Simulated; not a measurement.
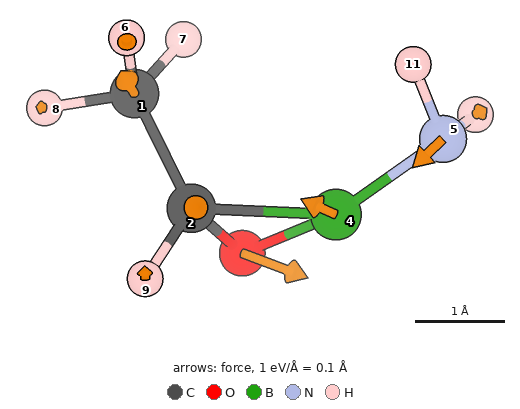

Starting geometry of C$_{2}$H$_{6}$BNO with the computed forces as orange arrows. Style: ball-and-stick. Shown face on.

The run was meant to prepare an end point of a later path (hydrogen shift) calculation, from a guessed geometry; whether the relaxed structure still is that end point isn't judged here.

The calculation used an electronic-structure code, RKS LDA/STO-3G. (no spin polarisation; force threshold 0.02 eV/Å; at most 50 steps)

Is this structure relaxed? If not, where do the atoms go?

It isn't relaxed: the largest force vector, on the O atom, is 9.00 eV/Å. The final displacements have little in common with the starting forces (cosine between the two patterns 0.21). The energy falls by 62.8 kcal/mol in 8 accepted moves (9 points after the start). Largest force component: 7.9 eV/Å at the start, 0.017 eV/Å at the end. The line search rejected the trial step at point 5 of the run, counted from 0. The largest moves after the best rigid fit, 0.71 Å, are those of H atoms. Largest moves by element: H 0.71 Å, B 0.45 Å, C 0.33 Å, O 0.30 Å, N 0.15 Å. Some distances before and after: C–O 1.346 → 1.521 Å, B–O 1.529 → 1.382 Å, B–N 1.509 → 1.381 Å, B–C 1.636 → 1.523 Å. Among the angles between lasting bonds that change: B–N–H 105.6° → 124.0°, C–B–N 139.8° → 156.6°, B–N–H 107.0° → 123.1°. Among other motions, torsion angles change about B–O by about 55°. The run took of the order of 17 core-seconds on a shared host.

Limits of the set-up: STO-3G is a minimal basis, so the numbers are rough.
